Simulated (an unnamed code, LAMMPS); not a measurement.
# Glassy 57SiO2-27Al2O3-16BaO (mol %) (149 atoms): a short ab initio trajectory, part 2 of 3

Aim: follow glassy 57SiO2-27Al2O3-16BaO (mol %) (149 atoms) for a short time with forces from DFT, then look at structure and electrons in the last frame.

unnamed code; Kohn-Sham DFT, PBE, PAW (set soft_2), plane waves.

The cell: 25 Si, 24 Al, 7 Ba and 93 O. The quench rate of 25 K/ps far exceeds what a furnace or splat quench reaches. The starting topology of bonds comes from the classical model. Only the Γ point is sampled, in a cell whose shortest periodic width is 13 Å. Spin–orbit coupling is left out.

So far: Set-up; Making the structure; Dynamics at 900 K.

### 3. Dynamics at 900 K (continued)

Rows from the run:

| time (fs) | T (K) | potential (meV/atom) | conserved (meV/atom) |
| --- | --- | --- | --- |
| 0.0 | 900 | 0.0 | 0.00 |
| 6.0 | 841 | 7.6 | 0.02 |
| 11.0 | 735 | 21.3 | 0.09 |
| 17.0 | 731 | 21.9 | 0.03 |
| 22.0 | 708 | 25.1 | 0.06 |
| 28.0 | 699 | 26.7 | 0.04 |
| 34.0 | 677 | 30.1 | 0.07 |
| 39.0 | 700 | 27.7 | 0.07 |
| 45.0 | 769 | 19.6 | 0.04 |
| 50.0 | 788 | 18.0 | 0.06 |
| 56.0 | 805 | 16.9 | 0.06 |
| 62.0 | 830 | 15.0 | 0.04 |
| 67.0 | 811 | 18.5 | 0.07 |
| 73.0 | 844 | 15.6 | 0.05 |
| 78.0 | 882 | 11.8 | 0.04 |
| 84.0 | 859 | 16.0 | 0.06 |

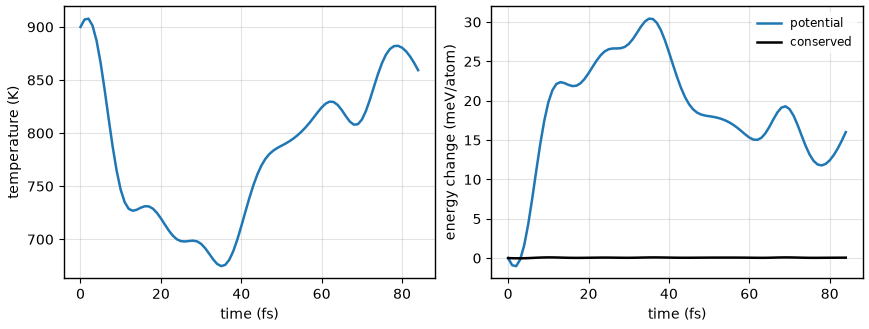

Temperature and energies against time.

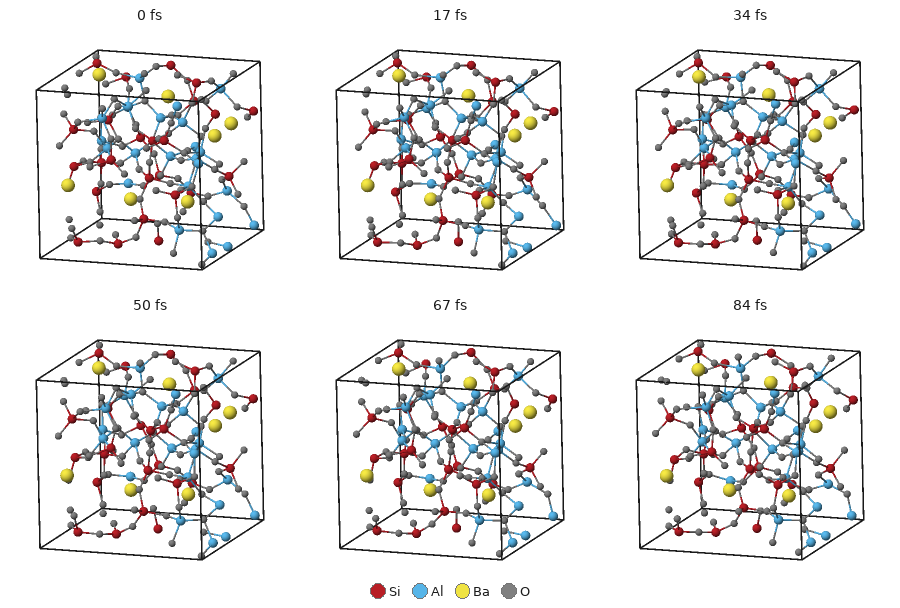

6 frames of the run. Bonds to atoms that aren't drawn are left out.

Mean square displacement from the first frame to the last: Si 0.049 Å², Al 0.084 Å², Ba 0.078 Å², O 0.12 Å².

Mean square displacement against time lag:

| time lag (fs) | Al (Å²) | Ba (Å²) | O (Å²) | Si (Å²) |
| --- | --- | --- | --- | --- |
| 1.0 | 7.3e-5 | 1.5e-5 | 1.2e-4 | 6.9e-5 |
| 6.0 | 0.00252 | 5.4e-4 | 0.00417 | 0.00238 |
| 11.0 | 0.00787 | 0.00179 | 0.0129 | 0.00723 |
| 16.0 | 0.0152 | 0.00375 | 0.0244 | 0.0133 |
| 21.0 | 0.0234 | 0.00636 | 0.0366 | 0.0194 |
| 26.0 | 0.0316 | 0.00958 | 0.0485 | 0.0248 |
| 31.0 | 0.0393 | 0.0134 | 0.0597 | 0.0290 |
| 36.0 | 0.0462 | 0.0177 | 0.0701 | 0.0322 |
| 42.0 | 0.0534 | 0.0235 | 0.0812 | 0.0351 |

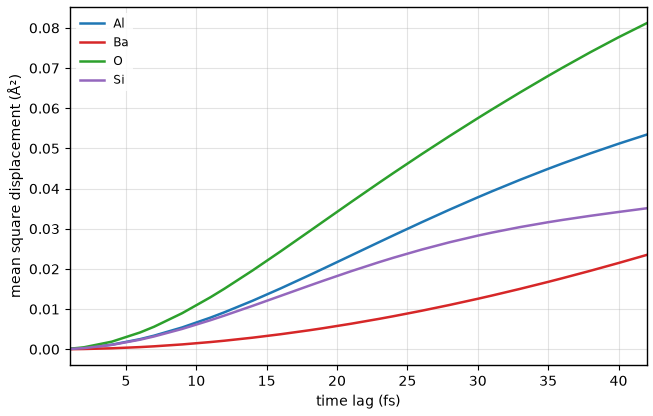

Mean square displacement, plotted against time lag.

Over the second half of 84 fs the temperature averages 820 K, rising from about 772 to 874 K (means over the first and last quarter of that half). The conserved energy stays within 0.12 meV/atom, peak to peak. From first frame to last O has the largest mean square displacement, 0.12 Å² at the end; the farthest move is 0.74 Å. The count of bonds goes from 249 in the first frame to 251 in the last, by one set of cutoffs: 5 pairs passed out of them and 7 came within. The run spans 0.08 ps, too short for its means to be equilibrium values.

### 4. Distances and neighbours late in the run

The g(r) is a mean over the second half; what follows it is taken at the last frame.

Density 3.04 g/cm³, 13.94 Å³ an atom.

Mean of 16 frames. Pair distribution functions g(r), in bins of 0.2 Å:

| r (Å) | total | O-O | O-Si | O-Al | O-Ba | Si-Si | Si-Al |
| --- | --- | --- | --- | --- | --- | --- | --- |
| 1.50 | 0.53 | 0.00 | 2.46 | 0.05 | 0.00 | 0.00 | 0.00 |
| 1.70 | 3.49 | 0.00 | 10.47 | 6.40 | 0.00 | 0.00 | 0.00 |
| 1.90 | 0.83 | 0.00 | 0.12 | 4.02 | 0.00 | 0.00 | 0.00 |
| 2.10 | 0.06 | 0.00 | 0.00 | 0.28 | 0.07 | 0.00 | 0.00 |
| 2.30 | 0.06 | 0.11 | 0.00 | 0.03 | 0.12 | 0.00 | 0.00 |
| 2.50 | 0.52 | 1.15 | 0.00 | 0.12 | 0.86 | 0.00 | 0.00 |
| 2.70 | 1.40 | 3.19 | 0.02 | 0.07 | 1.98 | 0.00 | 0.05 |
| 2.90 | 1.19 | 2.21 | 0.10 | 0.31 | 2.33 | 0.55 | 1.00 |
| 3.10 | 1.21 | 1.40 | 0.27 | 0.54 | 1.94 | 3.77 | 3.52 |
| 3.30 | 0.98 | 0.76 | 0.68 | 0.83 | 1.01 | 1.36 | 3.38 |
| 3.50 | 0.82 | 0.58 | 0.87 | 1.11 | 0.43 | 0.11 | 0.72 |
| 3.70 | 0.89 | 0.56 | 1.27 | 1.27 | 0.90 | 0.15 | 0.29 |
| 3.90 | 1.10 | 0.66 | 1.64 | 1.50 | 0.83 | 0.51 | 1.00 |
| 4.10 | 1.21 | 0.69 | 1.96 | 1.50 | 0.85 | 0.98 | 1.19 |
| 4.30 | 1.15 | 0.70 | 1.65 | 1.61 | 0.91 | 1.11 | 0.73 |
| 4.50 | 1.01 | 0.84 | 1.18 | 1.29 | 0.86 | 1.05 | 1.06 |
| 4.70 | 0.90 | 1.04 | 0.68 | 0.81 | 1.17 | 0.88 | 0.81 |
| 4.90 | 0.99 | 1.28 | 0.70 | 0.66 | 1.31 | 1.11 | 1.21 |
| 5.10 | 1.03 | 1.44 | 0.64 | 0.57 | 1.29 | 1.24 | 1.23 |
| 5.30 | 1.01 | 1.38 | 0.66 | 0.69 | 1.23 | 1.30 | 0.88 |
| 5.50 | 1.02 | 1.16 | 0.92 | 0.85 | 1.17 | 1.11 | 0.98 |
| 5.70 | 0.96 | 0.98 | 0.88 | 0.95 | 0.84 | 1.36 | 1.11 |
| 5.90 | 1.00 | 0.92 | 1.09 | 1.08 | 0.82 | 1.15 | 1.11 |
| 6.10 | 0.91 | 0.76 | 1.14 | 0.99 | 0.80 | 0.51 | 0.88 |
| 6.30 | 0.95 | 0.72 | 1.25 | 1.17 | 0.77 | 0.59 | 0.65 |

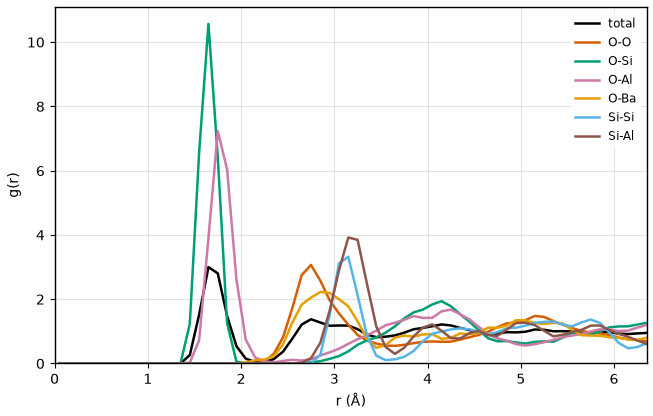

Pair distribution functions, lightly smoothed.

Bonds by pair of elements; cutoffs follow the first minimum of g(r), held within bounds set by covalent radii, and pairs that aren't listed don't count as bonded:

| pair A-B | cutoff (Å) | bonds | mean length (Å) | spread (Å) | shortest (Å) | B about A | A about B |
| --- | --- | --- | --- | --- | --- | --- | --- |
| O-Si | 2.16 | 100 | 1.66 | 0.058 | 1.53 | 1.07 | 4 |
| O-Al | 2.33 | 94 | 1.79 | 0.1 | 1.59 | 1.01 | 3.92 |
| O-Ba | 3.48 | 57 | 2.98 | 0.276 | 2.39 | 0.613 | 8.14 |

How many atoms have how many bonded neighbours:

| element | mean | 2 | 3 | 4 | 7 | 8 | 9 |
| --- | --- | --- | --- | --- | --- | --- | --- |
| Al | 3.92 | 0 | 2 | 22 | 0 | 0 | 0 |
| Ba | 8.14 | 0 | 0 | 0 | 1 | 4 | 2 |
| O | 2.70 | 36 | 49 | 8 | 0 | 0 | 0 |
| Si | 4 | 0 | 0 | 25 | 0 | 0 | 0 |

Bond angles (no mean is given where the spread exceeds 20°):

| angle | count | mean (°) | spread (°) |
| --- | --- | --- | --- |
| O-Si-O | 150 | 109 | 7.8 |
| O-Al-O | 138 | 110 | 11.2 |
| Al-O-Si | 61 | 138 | 14.6 |
| Ba-O-Si | 55 | 103 | 16.4 |

Oxygen atoms by the number of network formers (Si, P, Ge, B, Al, As, Ga) bound to them:

| network formers bound to O | O atoms | per cent |
| --- | --- | --- |
| 0 | 0 | 0 |
| 1 | 3 | 3.2 |
| 2 | 79 | 84.9 |
| 3 | 11 | 11.8 |

Network units: each former by its oxygen neighbours and how many of them bridge to another former:

| former | O neighbours | bridging O | atoms |
| --- | --- | --- | --- |
| Si | 4 | 3 | 3 |
| Si | 4 | 4 | 22 |
| Al | 3 | 3 | 2 |
| Al | 4 | 4 | 22 |

Bond length by coordination (bonds to H left out):

| element | coordination | atoms | mean bond length (Å) |
| --- | --- | --- | --- |
| Al | 3 | 2 | 1.73 |
| Al | 4 | 22 | 1.79 |
| Ba | 7 | 1 | 2.94 |
| Ba | 8 | 4 | 3.01 |
| Ba | 9 | 2 | 2.92 |
| O | 2 | 36 | 1.67 |
| O | 3 | 49 | 2.09 |
| O | 4 | 8 | 2.39 |

Rings of the network by King's shortest-path rule, up to 12 atoms, one path for each pair of neighbours; H, halogens, alkali and alkaline-earth atoms are left out, and the last column divides by all other atoms, bonded or not:

| ring size (atoms) | rings | per network atom |
| --- | --- | --- |
| 4 | 1 | 0.007 |
| 6 | 1 | 0.007 |
| 8 | 18 | 0.127 |
| 10 | 29 | 0.204 |
| 12 | 30 | 0.211 |

For some of the pairs, g(r) has its first main peak near 2.7 Å (O-O), 1.6 Å (O-Si), 1.8 Å (O-Al), 2.8 Å (O-Ba), 3.1 Å (Si-Si) and 3.2 Å (Si-Al). With the cutoffs above, 92 % of Al atoms have 4, 57 % of Ba atoms have 8, 53 % of O atoms have 3 and all Si atoms have 4 bonded neighbours. The O-Si-O angle averages 109° with a spread of 8°. 85 % of the oxygens bridge two formers (Si and Al) and 3 % are non-bridging; 12 % join three. The commonest Si unit has 4 oxygens, 4 of them shared with other formers (22 of 25 atoms). Rings of 12 atoms are the most common (38 % of those counted); sizes run from 4 to 12, where the search stops.

The run (unnamed code, dynamics of 84 steps, PBE, Ba7Al24Si25O93, 149 atoms, k-mesh 1×1×1, cutoff 420 eV) took 26 min on 4 threads of Arm Neoverse V2, shared host.

[end of part 2 of 3]

[Hosts, paths, dates, database ids (printed as entryN), source tags and the programs' standing remarks are cut or masked in the printed files.]
